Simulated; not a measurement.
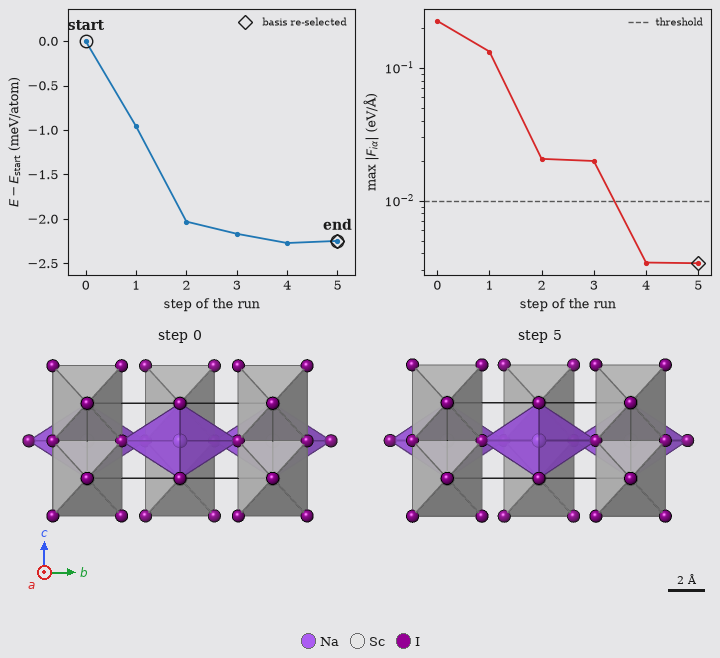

First and last geometry of a relaxation of a crystal of NaScI4 (built on the AlSbO4-65 type type), with the history of the run. The picture is a polyhedral view of the conventional cell (2 times the calculation's cell), seen along the a axis. Lengths and directions refer to the drawn axes.

Method: DFT, r2SCAN+rVV10, plane waves, PAW. (plane-wave cutoff 500 eV; k-point mesh 4 × 4 × 6; occupations fermi dirac; smearing width 0.03 eV; no spin polarisation; cell and atoms relaxed; force threshold 0.01 eV/Å; at most 120 steps)

### Did the run converge, and what did it change?

It converged. The largest moves relative to the cell, 0.040 Å, are those of I atoms. Na and Sc stay in place. The volume changes by −0.5 %, with a 10.000 → 9.989 Å (−0.1 %), b 10.587 → 10.468 Å (−1.1 %), c 4.283 → 4.317 Å (+0.8 %). Some distances before and after: I–Na 3.332 → 3.254 Å, I–Sc 2.904 → 2.929 Å, I–Sc 2.812 → 2.830 Å, I–Na 3.062 → 3.057 Å. The space group stays Cmmm (No. 65). After 4 accepted moves (5 points after the start) the energy has fallen by 2.2 meV per atom. The largest force component goes from 0.22 to 0.0034 eV/Å. Pressure: 0.40 GPa at the start and 0.00 GPa at the end. At 1 point the geometry stayed and the basis and grid were re-selected for the new cell (energy shift of less than 0.05 meV per atom at most each time). Cost: 100 s on 2 threads of AMD EPYC 7R13 Processor (Zen 3), on a shared host, peak memory 1.5 GiB.

```csv
step,"E − E(0), meV/atom","largest force component, eV/Å","pressure, GPa","volume, Å³/atom",note
0,0.00,0.2248,0.40,37.788,
1,-0.96,0.1322,-0.38,38.057,
2,-2.03,0.0206,-0.07,37.862,
3,-2.17,0.0198,-0.01,37.752,
4,-2.27,0.0034,0.00,37.615,
5,-2.25,0.0034,0.00,37.615,"same geometry, new basis"
```
